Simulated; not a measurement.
# AlP: does the functional matter for S of electrons?

AlP in the cubic space group F4̄3m, a = 5.478 Å. The same cell, computed in the unnamed code with r²SCAN and PBEsol; rigid bands, constant relaxation time.

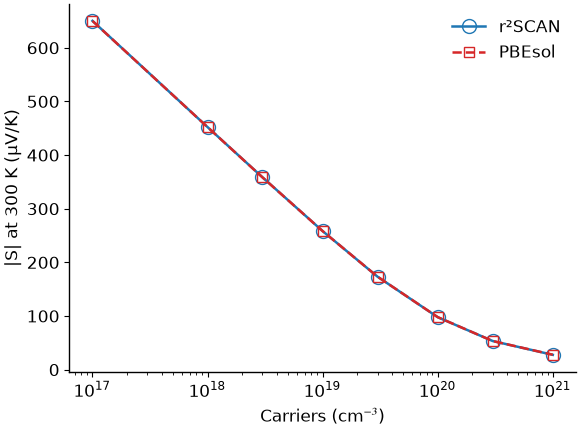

| functional | gap (eV) | |S| at 10²⁰ cm⁻³ (µV/K) |
| --- | --- | --- |
| r²SCAN | 1.93 | 98 |
| PBEsol | 1.46 | 98 |

The gap ranges from 1.46 to 1.93 eV, but |S| of electrons at 10²⁰ cm⁻³ differs by less than 1 µV/K: with one kind of carrier S depends on the shape of its own band edge, not on the gap.

Wall times in the study that this comes from, which may hold more runs than are used here (unnamed code, AlP, 2 atoms), all on 4 threads of Intel Xeon at 2.50GHz (Skylake/Cascade Lake), shared host:

| run | level | k-mesh | cutoff | dense mesh | runs | wall time |
| --- | --- | --- | --- | --- | --- | --- |
| SCF | r2SCAN | 6×6×6 | 500 eV | – | 1 | 1.6 s |
| cell relaxation | r2SCAN | 8×8×8 | 500 eV | – | 2 | 4.4 to 8.4 s each |
| SCF, dense-mesh levels and bands, from a saved state | r2SCAN | 8×8×8 | 500 eV | 18×18×18 | 1 | 7 s |
| SCF and states at listed k-points, from a saved state | r2SCAN | 8×8×8 | 500 eV | – | 1 | 4.4 s |
| SCF | PBEsol | 8×8×8 | 420 eV | – | 1 | 1.2 s |
| SCF, dense-mesh levels and bands, from a saved state | PBEsol | 8×8×8 | 420 eV | 18×18×18 | 1 | 4 s |
| SCF and states at listed k-points, from a saved state | PBEsol | 8×8×8 | 420 eV | – | 1 | 2.9 s |

Each time is that of one step. Some steps read the files of earlier runs, which need not all be listed here.
